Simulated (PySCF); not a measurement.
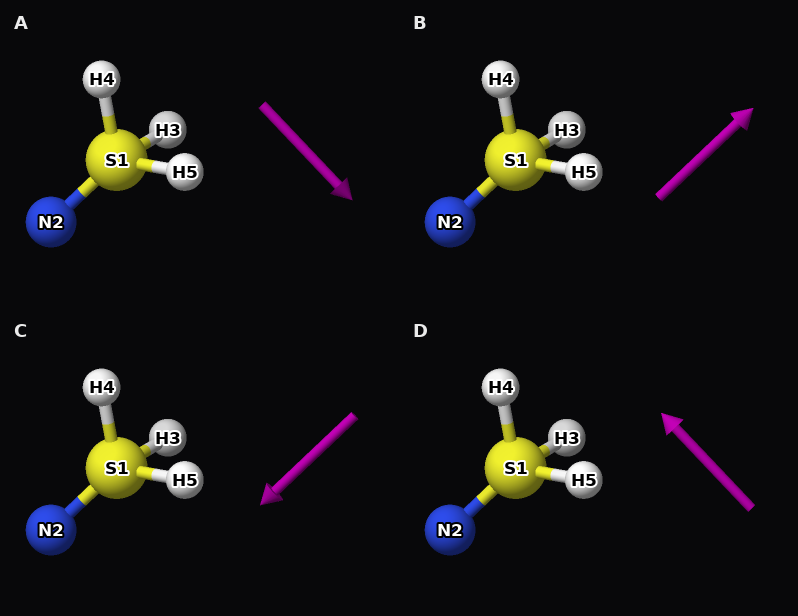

The same molecule four times, each with an arrow. The geometry was computed by an optimisation with PBE0/def2-TZVP. Level of theory: RKS-based PBE0, S def2-TZVP, N def2-TZVP, H def2-TZVP; non-relativistic; density fitting (PySCF 2.14.0).

**Which arrow points along the dipole moment, from the negative to the positive end?**

B. The dipole moment is 4.73 D; it points from the side of N2 to the side of H3, H4, H5 (the outermost atoms at the two ends).

The PySCF run behind this (5 atoms in its input) took 15 s on 2 threads of Arm Neoverse V2. The host was shared with other jobs, which can slow a run.
